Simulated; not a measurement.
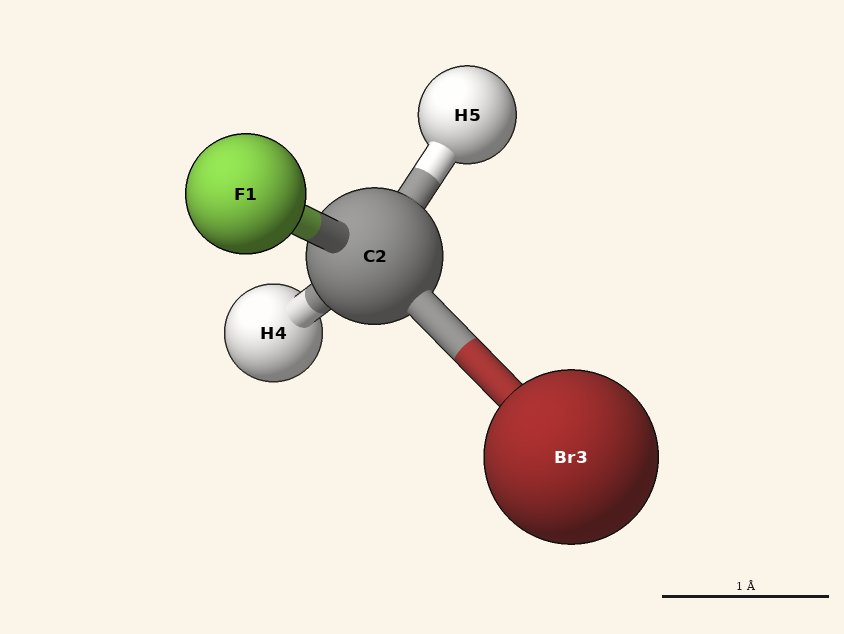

(Drawn from a calculation with the program.)

Atoms carry their numbers in the input. Geometry: moved along internal coordinates away from the minimum.

Estimate the angles F1–C2–Br3, F1–C2–H4, Br3–C2–H4, H4–C2–H5.

```csv
angle,degrees
F1–C2–Br3,110.7
F1–C2–H4,109.8
Br3–C2–H4,106.9
H4–C2–H5,112.8
```

Cost: the run behind this (5 atoms in its input) took 0.9 s of wall time on 2 threads (processor not recorded). The program was a development build.
